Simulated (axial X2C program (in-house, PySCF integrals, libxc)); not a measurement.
**HgC: relativistic diatomic calculation**

HgC, single determinant with Ω = 2 (not the lowest found). The distance is the PBE0 minimum at charge 0. Computed at this level: expectation values, HF and Kohn-Sham, two-component X2C with atomic mean-field Coulomb and Gaunt terms, Hg dyall-cv3z, C dyall-v3z (cores contracted) (axial X2C program (in-house, PySCF integrals, libxc)).

## Input
```
{"zs": [80, 6], "q": 0, "bas": ["dyall-cv3z", "dyall-v3z"], "r0": 2.09, "levels": ["PBE0", "HF", "PBE50", "PBE", "TPSSh"], "nst": 3}
```

The line is the task of a batch: nuclear charges, charge, bases, the levels to run, a first guess of the distance and further settings. This report covers the levels named above. The log is that of the reference distance.

Launched within a batch (the task file carries these settings):
```bash
python <driver script> task.json out
```

## Log
```
two-component X2C + atomic mean field  PBE0
basis functions 220  fitting functions 1108  grid points 5080
iter        total energy     max residual
   1     -19663.744415713     1.10e+02
   2     -19665.717908988     6.71e+01
   3     -19666.876118085     1.41e+01
   4     -19666.975829971     1.04e+01
   5     -19667.123535165     1.21e+00
   6     -19667.129266920     7.10e-01
   7     -19667.138495842     8.41e-01
   8     -19667.139618382     2.39e-01
   9     -19667.139958858     4.76e-02
  10     -19667.140005692     2.75e-02
  11     -19667.140049683     2.05e-02
  12     -19667.140130253     4.50e-02
  13     -19667.140253409     1.09e-01
  14     -19667.140447433     1.47e-01
  15     -19667.140610670     6.53e-02
  16     -19667.140750452     4.46e-02
  17     -19667.140777590     3.81e-02
  18     -19667.140798324     3.08e-02
  19     -19667.140814701     3.63e-02
  20     -19667.140819830     1.55e-02
  21     -19667.140822932     5.09e-03
  22     -19667.140823948     3.56e-03
  23     -19667.140824273     2.44e-03
  24     -19667.140824433     1.87e-03
  25     -19667.140824485     9.92e-04
  26     -19667.140824499     8.38e-04
  27     -19667.140824503     5.46e-04
  28     -19667.140824503     1.20e-04
  29     -19667.140824504     1.84e-04
  30     -19667.140824504     1.94e-05
  31     -19667.140824504     1.11e-05
  32     -19667.140824504     8.93e-06
converged
one-electron -27157.89000728  Coulomb 7773.46637086  exact exchange -94.32050515  xc functional -288.87977047  nuclear repulsion 118.97192564  atomic mean-field constant -18.48883810
```

## Expectation values by level of theory

```tsv
quantity	PBE0	HF	PBE50	PBE	TPSSh
effective field for an electron dipole moment (GV/cm)	−98.4	−136	−119	−21.2	−95.8
field gradient at the first nucleus (a.u.)	−5.01	−11.0	−6.32	1.04	−5.63
field gradient at the second nucleus (a.u.)	−0.586	−0.00330	−0.650	0.315	−0.769
A∥/gI, first nucleus (MHz)	913	5180	977	354	1020
A∥/gI, second nucleus (MHz)	70.6	206	69.5	108	79.6
```

Each column comes from one determinant with 2 or more unpaired spinors, which can mix states, in a basis with contracted cores. The levels disagree widely: the effective field runs from −136 to −21.2 GV/cm, A∥/gI at the first nucleus runs from 354 to 5180 MHz, A∥/gI at the second nucleus runs from 69.5 to 206 MHz, the field gradient at the first nucleus runs from −11.0 to 1.04 a.u. and the field gradient at the second nucleus runs from −0.769 to 0.315 a.u. They may not all have settled in the same state, and these values aren't reliable properties of the molecule.

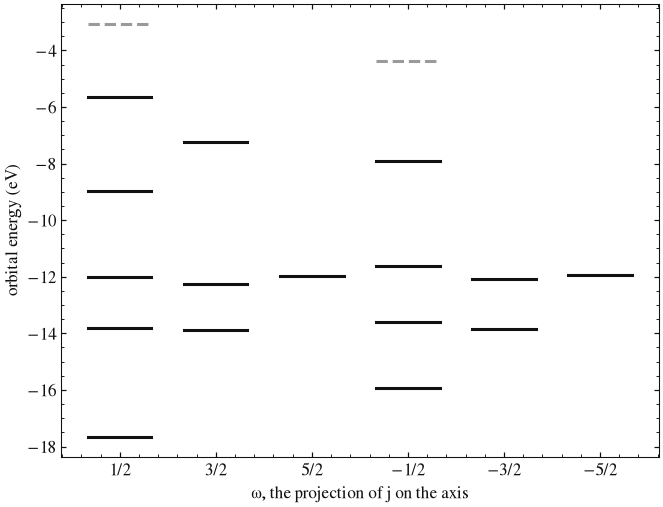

Fig. 1: Orbital energies (PBE0) near the frontier at 2.13 Å, filled (solid) and empty (dashed). The highest filled spinor (1/2; 40 % C p, 28 % Hg s) lies at −5.66 eV, the lowest empty one (−1/2; 82 % C p, 12 % Hg p) at −4.37 eV.

## Results in brief

- outcome: converged; the levels of theory disagree widely
- hardware: 1 thread of Arm Neoverse V1, 24 GiB of memory available, shared host
- wall time: 9.9 s
- peak memory: 0.4 GiB
